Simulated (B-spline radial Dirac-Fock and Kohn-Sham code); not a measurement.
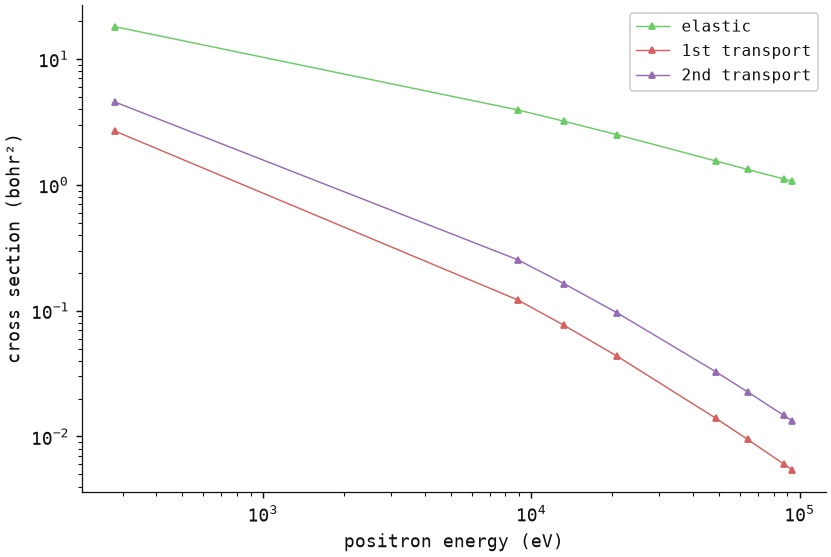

Figure. Integrated elastic and transport cross sections for positrons against energy. It refers to neutral mendelevium. Level of theory: Dirac partial waves in the static Dirac–Fock field, no polarisation or annihilation; calculated with a B-spline radial code.

The elastic and first transport cross sections are 18.0 and 2.66 bohr² at 282 eV, 1.55 and 0.0139 bohr² at 48.8 keV and 1.07 and 0.00543 bohr² at 93.8 keV. Their ratio rises overall from 6.8 to 200 as the scattering turns forward.
